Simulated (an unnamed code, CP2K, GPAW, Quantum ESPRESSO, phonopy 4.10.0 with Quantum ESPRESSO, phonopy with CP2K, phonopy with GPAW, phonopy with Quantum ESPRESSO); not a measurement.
# KVS3 (Pm-3m): frozen phonons in the unit cell

Aim: the zone-centre modes of KVS3 (Pm-3m) from the forces on displaced atoms, in more than one program.

Main program and level: Quantum ESPRESSO 7.5; DFT LDA, plane waves, GBRV ultrasoft pseudopotentials (first level).

The structure was built from a prototype and need not be the compound's stable phase.

## (1) Set-up

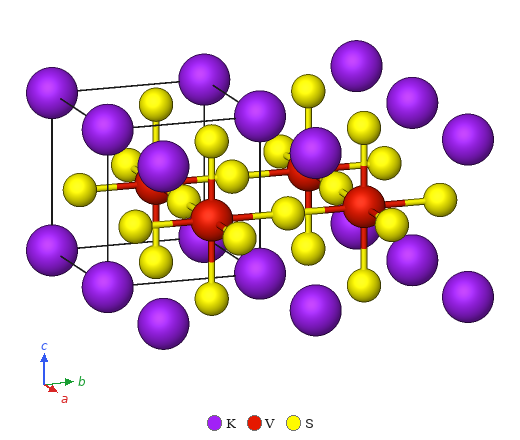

The starting structure, seen slightly off an axis (potassium purple, vanadium red, sulfur yellow). 2×2×1 cells are drawn. Some periodic images of atoms are drawn too.

## (2) A probe with smearing

A cheap run with smearing and empty bands tells whether the crystal has a gap, which sets the smearing width and the k meshes later on.

This step: DFT LDA, scalar-relativistic, plane waves, PAW; PAW set soft_1 (unnamed code).

input.yaml

```yaml
crystal:
  lattice:
    - [4.6648, 0.0, 0.0]
    - [0.0, 4.6648, 0.0]
    - [0.0, 0.0, 4.6648]
  atoms:
    - { symbol: K, position: [0.0, 0.0, 0.0] }
    - { symbol: V, position: [0.5, 0.5, 0.5] }
    - { symbol: S, position: [0.5, 0.5, 0.0] }
    - { symbol: S, position: [0.5, 0.0, 0.5] }
    - { symbol: S, position: [0.0, 0.5, 0.5] }
kpoints:
  mp_grid: { grid: [4, 4, 4] }
hamiltonian:
  xc: lda
  pseudopotentials: { kind: paw, paw: { folder: soft_1 }, xc_functional: pbe }
scf:
  occupations: { method: gaussian, width: 0.1 }
output:
  forces: true
  stress: true
  eigenvalues: true
```

Launch:

```
$ dft run input.yaml --threads 4 --pin off --max-ram 9216MiB --backend cpu --events-out ev --progress --plain --runs-dir out
```

Numbers of over 12 decimals in the logs are rounded to 6 here.

The log of the run:

```text
Engine: dft, aarch64-unknown-linux-gnu
Pseudopotentials: kind: paw
Pseudopotential: K, paw, valence charge 9, recommended cutoff 420 eV (normal), soft_1/K.paw
Pseudopotential: V, paw, valence charge 13, recommended cutoff 420 eV (normal), soft_1/V.paw
Pseudopotential: S, paw, valence charge 6, recommended cutoff 420 eV (normal), soft_1/S.paw
Functional definition: SPW92
  exchange = slater_x
  correlation = pw_c
Crystal: 5 atoms, lattice volume = 101.508 Å³
Basis set: ecut = 420 eV, 1935 PW (Γ)
Bands: 25, of which v1, the nominal top of the filled ones, is band 20 counted from 1 (19 counted from 0)
Symmetry: 48 space group operations
Space group: Pm-3m (ITA 221), of the structure as read, at distance tolerance 4.7e-5 Å
k-points: 10 of 64
Non-local potential: K, projectors of the file, l = 0: 3, l = 1: 2, l = 2: 2
Non-local potential: V, projectors of the file, l = 0: 3, l = 1: 2, l = 2: 3, l = 3: 1
[...]
--- Forces (eV/Å), atoms counted from 1 ---
  atom   1  K     -0.00000000     0.00000000     0.00000000
  atom   2  V      0.00000000     0.00000000    -0.00000000
  atom   3  S      0.00000000     0.00000000     0.00000000
  atom   4  S     -0.00000000    -0.00000000     0.00000000
  atom   5  S      0.00000000     0.00000000     0.00000000
  max |Σ_I F_I| component: 9.85e-29 eV/Å
--- Stress (GPa, compression-positive) ---
       -5.239483       0.000000       0.000000
        0.000000      -5.239483       0.000000
        0.000000       0.000000      -5.239483
  P = ⅓ Tr σ = -5.2395 GPa (-52.395 kbar)
--- Band table (eV; the first three rows and the last of 10) ---
  k-point 0: bands = [... 16 lower, 5.7373, 5.8271, 5.8271, 5.8271, 6.6277, 6.6277, 6.6277, 7.0980, ... 6 higher]
  k-point 1: bands = [... 16 lower, 5.1614, 5.3489, 5.8482, 6.2373, 6.2373, 7.1221, 7.3005, 7.3005, ... 6 higher]
  k-point 2: bands = [... 16 lower, 4.3458, 5.0272, 5.8696, 6.2143, 6.2143, 7.1357, 7.8192, 7.8192, ... 6 higher]
  k-point 9: bands = [... 16 lower, 2.7211, 7.2493, 7.2493, 7.2493, 7.7743, 7.7743, 7.7743, 11.1825, ... 6 higher]
[key lines of the parts left out:]
SCF converged after 7 iterations
Free energy (F): -6969.365559 eV
Fermi energy:    6.854560 eV
```

Wall time 0.7 s (4 threads of Arm Neoverse V2, shared host); peak memory 0.35 GiB.

Worked out from the results:

| Property | Result |
| --- | --- |
| pressure | -5.239 GPa |
| volume per atom | 20.30 Å³ |
| gap on the k-mesh | 0 eV |

No gap opens on this mesh, so smearing is kept; the start stands at -5.2 GPa.

## (3) Relaxing the cell, Quantum ESPRESSO LDA

A level has its own equilibrium cell, which is sought here; levels that aren't relaxed below take the first one's cell. Plane waves with GBRV ultrasoft potentials: the basis doesn't move with the atoms and converges with the cutoff.

This step: DFT LDA, plane waves, GBRV ultrasoft pseudopotentials (Quantum ESPRESSO 7.5).

relax.py

```python
import os
import numpy as np
from ase.io import read, write
from ase.calculators.espresso import Espresso, EspressoProfile
from ase.constraints import FixSymmetry
from ase.optimize import BFGS
from ase.filters import FrechetCellFilter

def calculator(label):
    return Espresso(profile=EspressoProfile(command='mpirun -n 4 pw.x -nk 4', pseudo_dir=os.path.abspath('pseudo')), directory=label,
                    pseudopotentials={'K': 'K.upf', 'V': 'V.upf', 'S': 'S.upf'}, kpts=(8, 8, 8),
                    input_data=dict(ecutwfc=54.0, ecutrho=324.0, occupations='smearing', smearing='fd', degauss=0.00735, conv_thr=1e-10,
                                    mixing_beta=0.7, electron_maxstep=200, tprnfor=True, tstress=True, disk_io='none'))

atoms = read('POSCAR')
atoms.set_constraint(FixSymmetry(atoms, symprec=1e-3))
atoms.calc = calculator('relax')
opt = BFGS(FrechetCellFilter(atoms), trajectory='relax.traj')
if not opt.run(fmax=0.002, steps=80):
    raise RuntimeError('relaxation not converged')
print('cell', atoms.cell.cellpar().round(4), 'volume per atom', round(atoms.get_volume() / len(atoms), 4))
```

POSCAR

```
K  V  S 
 1.0000000000000000
     4.6647999999999996    0.0000000000000000    0.0000000000000000
     0.0000000000000000    4.6647999999999996    0.0000000000000000
     0.0000000000000000    0.0000000000000000    4.6647999999999996
 K   V   S  
   1   1   3
Direct
  0.0000000000000000  0.0000000000000000  0.0000000000000000
  0.5000000000000000  0.5000000000000000  0.5000000000000000
  0.5000000000000000  0.5000000000000000  0.0000000000000000
  0.5000000000000000  0.0000000000000000  0.5000000000000000
  0.0000000000000000  0.5000000000000000  0.5000000000000000
```

Launch:

```
$ python relax.py
```

The log of the run:

```text
[clock times left out]
Step          Energy          fmax
BFGS:    0    -3736.307118        0.632996
BFGS:    1    -3736.323563        0.585355
BFGS:    2    -3736.414180        0.053002
BFGS:    3    -3736.414925        0.004116
BFGS:    4    -3736.414923        0.000279
cell [ 4.5618  4.5618  4.5618 90.     90.     90.    ] volume per atom 18.9868
```

The steps of the relaxation:

| step | energy less that of the first step (eV) | volume (Å³) |
| --- | --- | --- |
| 1 | 0.0000 | 101.51 |
| 2 | -0.0164 | 100.96 |
| 3 | -0.1071 | 94.45 |
| 4 | -0.1078 | 94.97 |
| 5 | -0.1078 | 94.93 |

| conventional cell, symmetrised | before | after | change |
| --- | --- | --- | --- |
| a (Å) | 4.665 | 4.562 | -2.2 % |
| b (Å) | 4.665 | 4.562 | -2.2 % |
| c (Å) | 4.665 | 4.562 | -2.2 % |
| volume (Å³/atom) | 20.30 | 18.99 | -6.5 % |

Final coordinates:

```
CELL_PARAMETERS angstrom
4.56184 0.00000 0.00000
0.00000 4.56184 0.00000
0.00000 0.00000 4.56184
ATOMIC_POSITIONS crystal
K 0.00000 0.00000 0.00000
V 0.50000 0.50000 0.50000
S 0.50000 0.50000 0.00000
S 0.50000 0.00000 0.50000
S 0.00000 0.50000 0.50000
```

Worked out from the results:

- volume per atom: 18.99 Å³

The cutoff is raised for this step, since the stress converges more slowly than the forces and a low one would shrink the cell.

## (4) Forces on displaced atoms, Quantum ESPRESSO LDA (own cell)

At the zone centre all cells move alike, so single atoms of the unit cell are moved, by 0.02 Å along the few directions that symmetry leaves unlike.

forces.py

```python
import os
import numpy as np
from ase.io import read, write
from ase.calculators.espresso import Espresso, EspressoProfile
from glob import glob

def calculator(label):
    return Espresso(profile=EspressoProfile(command='mpirun -n 4 pw.x -nk 4', pseudo_dir=os.path.abspath('pseudo')), directory=label,
                    pseudopotentials={'K': 'K.upf', 'V': 'V.upf', 'S': 'S.upf'}, kpts=(8, 8, 8),
                    input_data=dict(ecutwfc=40.0, ecutrho=240.0, occupations='smearing', smearing='fd', degauss=0.00735, conv_thr=1e-10,
                                    mixing_beta=0.7, electron_maxstep=200, tprnfor=True, tstress=False, disk_io='none'))

forces = []
for name in sorted(glob('POSCAR-*')):
    atoms = read(name, format='vasp')
    atoms.calc = calculator(name.replace('POSCAR', 'disp'))
    forces.append(atoms.get_forces())
    print(name, 'energy', round(atoms.get_potential_energy(), 6), 'eV  largest force', round(float(abs(forces[-1]).max()), 5), 'eV/A', flush=True)
np.save('forces.npy', np.array(forces))
```

POSCAR

```
K  V  S 
 1.0000000000000000
     4.5618446000000006    0.0000000000000000    0.0000000000000000
     0.0000000000000000    4.5618446000000006    0.0000000000000000
     0.0000000000000000    0.0000000000000000    4.5618446000000006
 K   V   S  
   1   1   3
Direct
  0.0000000000000000  0.0000000000000000  0.0000000000000000
  0.5000000000000000  0.5000000000000000  0.5000000000000000
  0.5000000000000000  0.5000000000000000  0.0000000000000000
  0.5000000000000000  0.0000000000000000  0.5000000000000000
  0.0000000000000000  0.5000000000000000  0.5000000000000000
```

displace.py

```python
import phonopy
from phonopy.interface.calculator import read_crystal_structure, write_supercells_with_displacements

cell, info = read_crystal_structure('POSCAR', interface_mode='vasp')
ph = phonopy.Phonopy(cell, supercell_matrix=[1, 1, 1], primitive_matrix='P')
ph.generate_displacements(distance=0.02)
write_supercells_with_displacements('vasp', ph.supercell, ph.supercells_with_displacements)
ph.save('phonopy_disp.yaml')
print(len(ph.supercells_with_displacements), 'displaced supercells of', len(ph.supercell), 'atoms')
```

Launch:

```
$ python displace.py
$ python forces.py
```

The log of the run:

```text
POSCAR-001 energy -3736.380863 eV  largest force 0.03994 eV/A
POSCAR-002 energy -3736.381125 eV  largest force 0.07879 eV/A
POSCAR-003 energy -3736.379944 eV  largest force 0.15432 eV/A
```

The largest force components lie between 0.040 and 0.15 eV/Å. The forces are taken at 40 Ry, well under the cutoff of the relaxation, so they carry a larger basis error.

## (5) From forces to phonons, Quantum ESPRESSO LDA (own cell)

Forces over shifts give the constants, symmetry fills in the rest, and the drift of the forces is removed so that the acoustic modes vanish at Γ.

phonons.py

```python
import numpy as np
import phonopy

ph = phonopy.load('phonopy_disp.yaml', produce_fc=False, is_nac=False)
f = np.load('forces.npy')
ph.forces = f - f.mean(axis=1, keepdims=True)
ph.produce_force_constants()
ph.symmetrize_force_constants()
ph.run_qpoints([[0, 0, 0]])
print('THz', np.round(ph.qpoints.frequencies[0], 3))
ph.set_irreps([0, 0, 0], degeneracy_tolerance=0.05)
ph.show_irreps()
```

Launch:

```
$ python phonons.py
```

The log of the run:

```text
THz [-1.834 -1.834 -1.834 -0.    -0.     0.     3.93   3.93   3.93   4.154
  4.154  4.154 10.394 10.394 10.394]

-------------------------------
  Irreducible representations
-------------------------------
q-point: [0. 0. 0.]
Point group: m-3m
Point group at q-point: m-3m

Original rotation matrices:

     1         2         3         4         5         6
 --------  --------  --------  --------  --------  --------
  1  0  0  -1  0  0   0 -1  0   0  1  0  -1  0  0   1  0  0
  0  1  0   0 -1  0   1  0  0  -1  0  0   0 -1  0   0  1  0
  0  0  1   0  0 -1   0  0  1   0  0 -1   0  0  1   0  0 -1

     7         8         9        10        11        12
 --------  --------  --------  --------  --------  --------
  0  1  0   0 -1  0   1  0  0  -1  0  0   0 -1  0   0  1  0
 -1  0  0   1  0  0   0 -1  0   0  1  0  -1  0  0   1  0  0
  0  0  1   0  0 -1   0  0 -1   0  0  1   0  0 -1   0  0  1

    13        14        15        16        17        18
 --------  --------  --------  --------  --------  --------
 -1  0  0   1  0  0   0  1  0   0 -1  0   0  0  1   0  0 -1
  0  1  0   0 -1  0   1  0  0  -1  0  0   1  0  0  -1  0  0
  0  0 -1   0  0  1   0  0 -1   0  0  1   0  1  0   0 -1  0

    19        20        21        22        23        24
 --------  --------  --------  --------  --------  --------
  0  0  1   0  0 -1   0  0  1   0  0 -1   0  0  1   0  0 -1
  0 -1  0   0  1  0  -1  0  0   1  0  0   0  1  0   0 -1  0
  1  0  0  -1  0  0   0 -1  0   0  1  0  -1  0  0   1  0  0

    25        26        27        28        29        30
 --------  --------  --------  --------  --------  --------
  0  0 -1   0  0  1   0  0 -1   0  0  1   0  0 -1   0  0  1
  1  0  0  -1  0  0   0 -1  0   0  1  0  -1  0  0   1  0  0
  0 -1  0   0  1  0  -1  0  0   1  0  0   0  1  0   0 -1  0

    31        32        33        34        35        36
 --------  --------  --------  --------  --------  --------
  0  0 -1   0  0  1   0  1  0   0 -1  0   1  0  0  -1  0  0
[...]
37        38        39        40        41        42
 --------  --------  --------  --------  --------  --------
[...]
43        44        45        46        47        48
 --------  --------  --------  --------  --------  --------
[...]
Transformation matrix:

 1.000  0.000  0.000
 0.000  1.000  0.000
 0.000  0.000  1.000

Rotation matrices after transformation matrix:

     E         i        C4        S4       C4^2       sgh
 --------  --------  --------  --------  --------  --------
[...]
C4        S4       C4^2       sgh       C2        sgd
 --------  --------  --------  --------  --------  --------
[...]
C4^2       sgh       C2        sgd       C3        S6
 --------  --------  --------  --------  --------  --------
[...]
C2        sgd       C3        S6        C4        S4
 --------  --------  --------  --------  --------  --------
[...]
C3        S6        C2        sgd       C3        S6
 --------  --------  --------  --------  --------  --------
[...]
C4        S4        C3        S6        C4        S4
 --------  --------  --------  --------  --------  --------
[...]
0  1  0   0 -1  0   0  0  1   0  0 -1   0  0  1   0  0 -1
  1  0  0  -1  0  0   1  0  0  -1  0  0   0 -1  0   0  1  0

    C3        S6        C2        sgd       C3        S6
 --------  --------  --------  --------  --------  --------
  0 -1  0   0  1  0  -1  0  0   1  0  0   0 -1  0   0  1  0
  0  0  1   0  0 -1   0  0  1   0  0 -1   0  0 -1   0  0  1
 -1  0  0   1  0  0   0  1  0   0 -1  0   1  0  0  -1  0  0

    C2        sgd       C3        S6        C4        S4
 --------  --------  --------  --------  --------  --------
 -1  0  0   1  0  0   0  1  0   0 -1  0   1  0  0  -1  0  0
  0  0 -1   0  0  1   0  0 -1   0  0  1   0  0 -1   0  0  1
  0 -1  0   0  1  0  -1  0  0   1  0  0   0  1  0   0 -1  0

Character table:

  1 (  -1.834): T1u
    ( 3,   0.0) ( 3, 180.0) ( 1,   0.0) ( 1, 180.0) ( 1, 180.0) ( 1,   0.0)
    ( 1,   0.0) ( 1, 180.0) ( 1, 180.0) ( 1,   0.0) ( 1, 180.0) ( 1,   0.0)
    ( 1, 180.0) ( 1,   0.0) ( 1, 180.0) ( 1,   0.0) ( 0,   0.0) ( 0,   0.0)
    ( 1, 180.0) ( 1,   0.0) ( 0,   0.0) ( 0,   0.0) ( 1,   0.0) ( 1, 180.0)
    ( 0,   0.0) ( 0,   0.0) ( 1, 180.0) ( 1,   0.0) ( 0,   0.0) ( 0,   0.0)
    ( 1,   0.0) ( 1, 180.0) ( 0,   0.0) ( 0,   0.0) ( 1,   0.0) ( 1, 180.0)
    ( 0,   0.0) ( 0,   0.0) ( 1, 180.0) ( 1,   0.0) ( 0,   0.0) ( 0,   0.0)
    ( 1, 180.0) ( 1,   0.0) ( 0,   0.0) ( 0,   0.0) ( 1,   0.0) ( 1, 180.0)

  4 (  -0.000): T1u
    ( 3,   0.0) ( 3, 180.0) ( 1,   0.0) ( 1, 180.0) ( 1, 180.0) ( 1,   0.0)
    ( 1,   0.0) ( 1, 180.0) ( 1, 180.0) ( 1,   0.0) ( 1, 180.0) ( 1,   0.0)
    ( 1, 180.0) ( 1,   0.0) ( 1, 180.0) ( 1,   0.0) ( 0,   0.0) ( 0,   0.0)
    ( 1, 180.0) ( 1,   0.0) ( 0,   0.0) ( 0,   0.0) ( 1,   0.0) ( 1, 180.0)
    ( 0,   0.0) ( 0,   0.0) ( 1, 180.0) ( 1,   0.0) ( 0,   0.0) ( 0,   0.0)
    ( 1,   0.0) ( 1, 180.0) ( 0,   0.0) ( 0,   0.0) ( 1,   0.0) ( 1, 180.0)
    ( 0,   0.0) ( 0,   0.0) ( 1, 180.0) ( 1,   0.0) ( 0,   0.0) ( 0,   0.0)
    ( 1, 180.0) ( 1,   0.0) ( 0,   0.0) ( 0,   0.0) ( 1,   0.0) ( 1, 180.0)

  7 (   3.930): T2u
[...]
10 (   4.154): T1u
[...]
13 (  10.394): T1u
    ( 3,   0.0) ( 3, 180.0) ( 1,   0.0) ( 1, 180.0) ( 1, 180.0) ( 1,   0.0)
    ( 1,   0.0) ( 1, 180.0) ( 1, 180.0) ( 1,   0.0) ( 1, 180.0) ( 1,   0.0)
    ( 1, 180.0) ( 1,   0.0) ( 1, 180.0) ( 1,   0.0) ( 0,   0.0) ( 0,   0.0)
    ( 1, 180.0) ( 1,   0.0) ( 0,   0.0) ( 0,   0.0) ( 1,   0.0) ( 1, 180.0)
    ( 0,   0.0) ( 0,   0.0) ( 1, 180.0) ( 1,   0.0) ( 0,   0.0) ( 0,   0.0)
    ( 1,   0.0) ( 1, 180.0) ( 0,   0.0) ( 0,   0.0) ( 1,   0.0) ( 1, 180.0)
    ( 0,   0.0) ( 0,   0.0) ( 1, 180.0) ( 1,   0.0) ( 0,   0.0) ( 0,   0.0)
    ( 1, 180.0) ( 1,   0.0) ( 0,   0.0) ( 0,   0.0) ( 1,   0.0) ( 1, 180.0)
```

Worked out from the results:

| Property | Result |
| --- | --- |
| highest optical zone-centre mode (no LO-TO term) | 346.7 cm⁻¹ |
| lowest optical zone-centre mode | -61.18 cm⁻¹ |

No LO-TO term; unit eigenvectors of the mass-weighted matrix. The modes at Γ (shares of kinetic energy by element, %) (negative means imaginary):

| mode | frequency (cm⁻¹) | symmetry | K % | V % | S % |
| --- | --- | --- | --- | --- | --- |
| 1 | -61.2 | T1u | 6 | 66 | 28 |
| 2 | -61.2 | T1u | 6 | 66 | 28 |
| 3 | -61.2 | T1u | 6 | 66 | 28 |
| 4 | 0.0 | T1u | 21 | 27 | 52 |
| 5 | 0.0 | T1u | 21 | 27 | 52 |
| 6 | 0.0 | T1u | 21 | 27 | 52 |
| 7 | 131.1 | T2u | 0 | 0 | 100 |
| 8 | 131.1 | T2u | 0 | 0 | 100 |
| 9 | 131.1 | T2u | 0 | 0 | 100 |
| 10 | 138.6 | T1u | 73 | 0 | 27 |
| 11 | 138.6 | T1u | 73 | 0 | 27 |
| 12 | 138.6 | T1u | 73 | 0 | 27 |
| 13 | 346.7 | T1u | 0 | 7 | 93 |
| 14 | 346.7 | T1u | 0 | 7 | 93 |
| 15 | 346.7 | T1u | 0 | 7 | 93 |

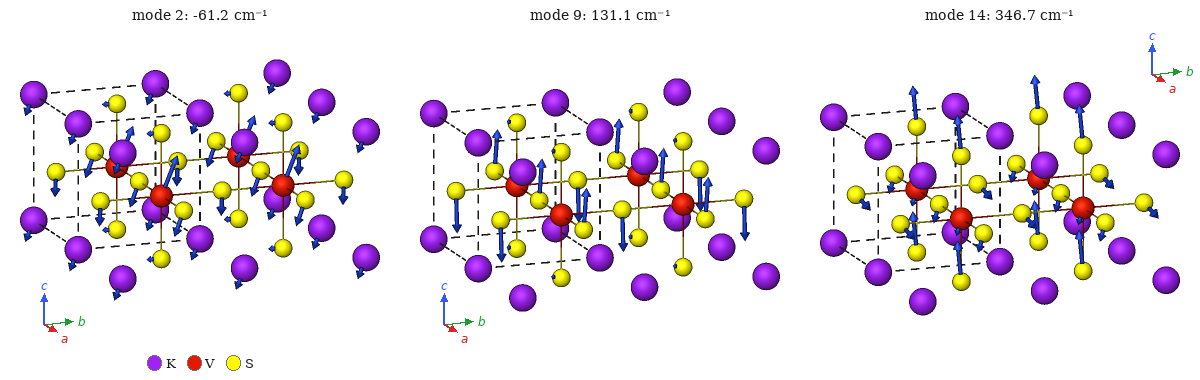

Displacement patterns of modes 2, 9 and 14 at Γ; arrows are exaggerated. 2×2×1 cells are drawn. Some periodic images of atoms are drawn too.

The lowest optical mode at Γ is imaginary, 61i cm⁻¹.

## (6) Forces on displaced atoms, GPAW LDA

Plane waves don't move with the atoms and converge with the cutoff; the PAW setups add fixed atomic parts.

This step: DFT LDA, scalar-relativistic, plane waves, GPAW PAW setups (GPAW 26.7.0).

forces.py

```python
import os
import numpy as np
from ase.io import read, write
from gpaw import GPAW, PW, FermiDirac
from glob import glob
from ase.parallel import parprint, world

def calculator(label):
    return GPAW(mode=PW(600), xc='LDA', kpts={'size': (8, 8, 8), 'gamma': True}, occupations=FermiDirac(0.1),
                convergence={'forces': 1e-4, 'density': 1e-7}, maxiter=200, txt=label + '.txt')

forces = []
for name in sorted(glob('POSCAR-*')):
    atoms = read(name, format='vasp')
    atoms.calc = calculator(name.replace('POSCAR', 'disp'))
    forces.append(atoms.get_forces())
    parprint(name, 'energy', round(atoms.get_potential_energy(), 6), 'eV  largest force', round(float(abs(forces[-1]).max()), 5), 'eV/A', flush=True)
if world.rank == 0:
    np.save('forces.npy', np.array(forces))
```

POSCAR is that of step 4.

displace.py is that of step 4.

Launch:

```
$ python displace.py
$ mpirun -n 4 gpaw python forces.py
```

The log of the run:

```text
POSCAR-001 energy -29.046702 eV  largest force 0.03986 eV/A
POSCAR-002 energy -29.046907 eV  largest force 0.07424 eV/A
POSCAR-003 energy -29.045777 eV  largest force 0.15148 eV/A
```

Worked out from the results:

* net force left over, by displaced cell: 0, 0, 1.00e-5 eV/Å

The largest force components lie between 0.040 and 0.15 eV/Å.

(Part 1 of 2 ends here.)

[Host names and launcher messages were left out of these logs when they were recorded.]

[Logs are printed without paths, hosts, clocks, repeated set-up lines and the standing remarks that a program may print on its own settings, such as how far it seeks lower states.]

[Hosts, paths, dates, database ids (printed as entryN), source tags and the programs' standing remarks are cut or masked in the printed files.]
